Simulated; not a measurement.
# Layer-resolved density of states of 1T-ZrTe₂ under honeycomb SiGe

The density of states of 1T-ZrTe₂ under honeycomb SiGe, projected onto the atoms of each layer (PBE-D4, 12 × 12 k-points in the plane). Symbols along the top name the layers, the dashed line is the Fermi level. The brightest or darkest 1 % of values share one colour.

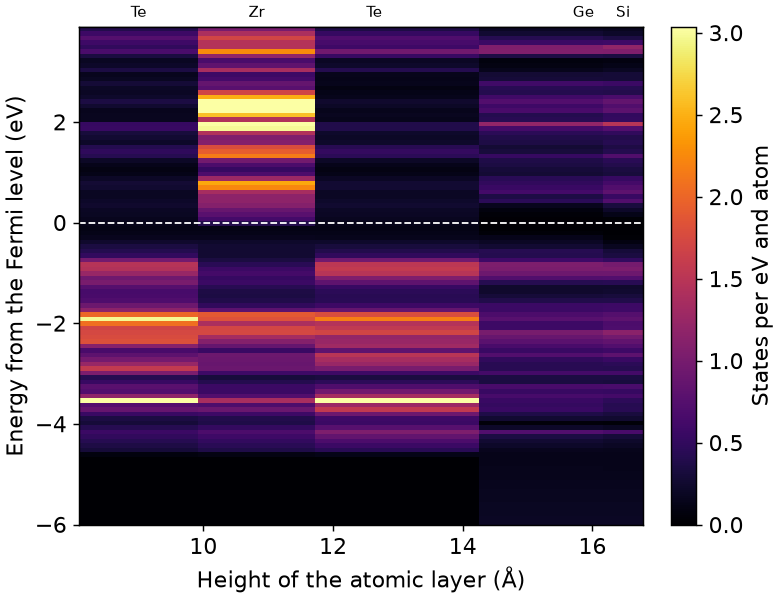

Within 1 eV of the Fermi level the Zr layer at 10.8 Å has the most states, 0.77 per eV and atom, and the Ge layer at 15.9 Å the fewest, 0.35. Only some of the empty bands were computed, so the map stops below the last of them and may lack states near its top. Spin–orbit coupling is left out. Both sheets share one cell in the plane, so at least one of them is strained.

The run (SCF, bands and DOS, PBE-D4, ZrSiGeTe2, 5 atoms, k-mesh 12×12×1, cutoff 420 eV) took 28 s on 4 threads of Arm Neoverse V1, shared host.
